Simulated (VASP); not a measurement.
# Bands of 1T-PbI₂ bilayer along high-symmetry lines

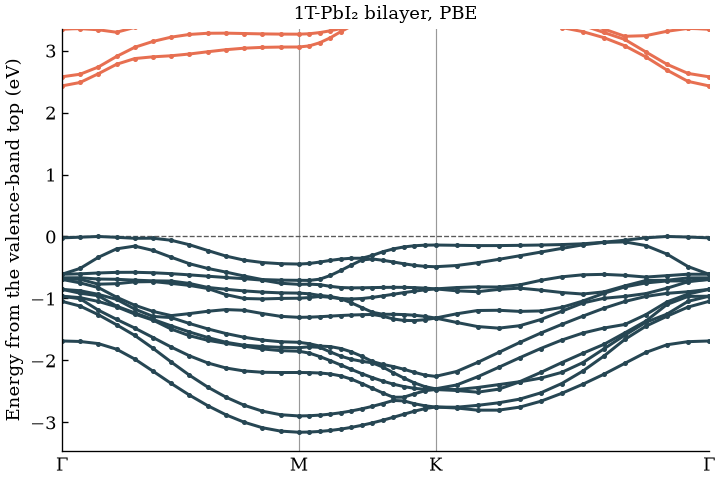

1T-PbI₂ bilayer; a = 4.535 Å in the plane. The bands below were taken from a PBE calculation by VASP (a plane-wave cutoff of 350 eV and 9 × 9 × 1 k-points). Dots are the computed points. Zero is the top of the valence band.

Along this path the valence-band top lies between Γ and K (about 15 % of the way from Γ) and the conduction-band bottom at Γ. That makes an indirect gap of 2.43 eV. Vertical transitions start at 2.45 eV, at Γ. The uppermost set of filled bands, 12 in number, spans 3.2 eV on these lines. Gaps from PBE tend to fall short of measured ones, often by a third or more. Spin–orbit coupling is left out.

| point | highest filled (eV) | lowest empty (eV) | difference (eV) |
| --- | --- | --- | --- |
| Γ | −0.02 | 2.43 | 2.45 |
| M | −0.45 | 3.06 | 3.50 |
| K | −0.14 | 3.55 | 3.68 |

Some of these levels lie outside the frame of the plot.

Measured cost: 36 s on 4 MPI ranks of Intel Xeon 6975P-C (Granite Rapids), shared host (VASP, SCF and bands, PBE+D3(BJ), PbI2, 6 atoms, k-mesh 9×9×1, cutoff 350 eV).
